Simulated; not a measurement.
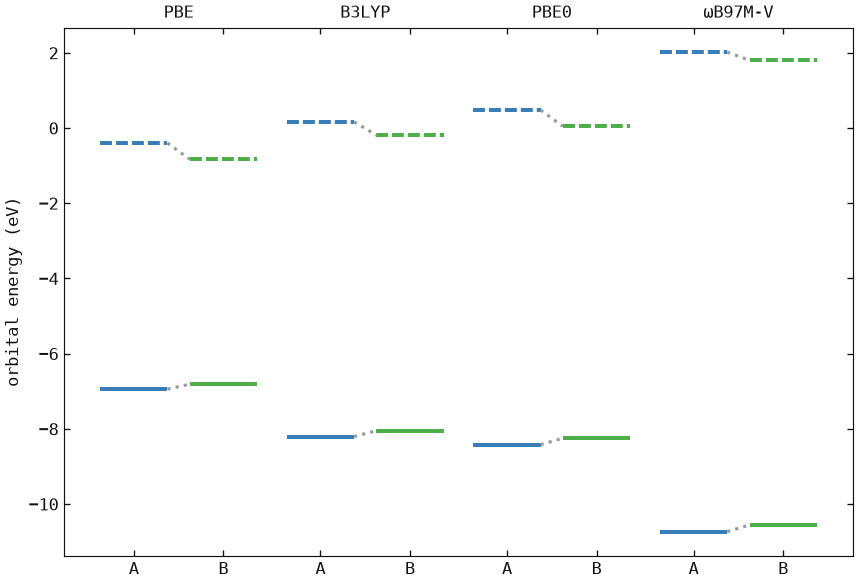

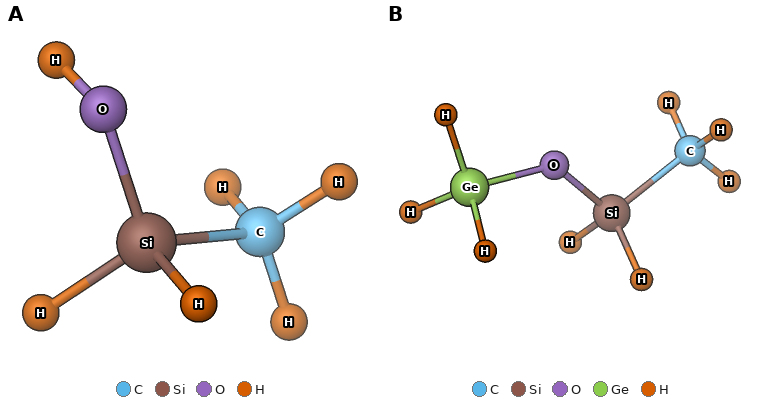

One change: A, CH₆OSi (SMILES C[SiH2]O), becomes B, CH₈GeOSi (SMILES C[SiH2][O][GeH3]). H on O is replaced by GeH₃. HOMO (solid) and LUMO (dashed) computed in def2-TZVPP at PBE0-D4/def2-TZVP geometries, both minima by their frequencies, gas phase. Empty levels above zero depend strongly on the basis.

**What does the change do to HOMO and LUMO?**

PBE: the HOMO rises by 0.13 eV, the LUMO falls by 0.43 eV, and the separation goes from 6.55 to 5.98 eV. B3LYP: the HOMO rises by 0.16 eV, the LUMO falls by 0.35 eV, and the separation goes from 8.37 to 7.86 eV. PBE0: the HOMO rises by 0.17 eV, the LUMO falls by 0.43 eV, and the separation goes from 8.90 to 8.30 eV. ωB97M-V: the HOMO rises by 0.18 eV, the LUMO falls by 0.22 eV, and the separation goes from 12.75 to 12.36 eV.

**Do the functionals agree on the effect?**

They agree on the direction for both levels; the HOMO shift lies between 0.13 and 0.18 eV and the LUMO shift between −0.43 and −0.22 eV, while the separations themselves differ by up to 6.4 eV between functionals.

Known limits of this run: one conformer of each flexible molecule.
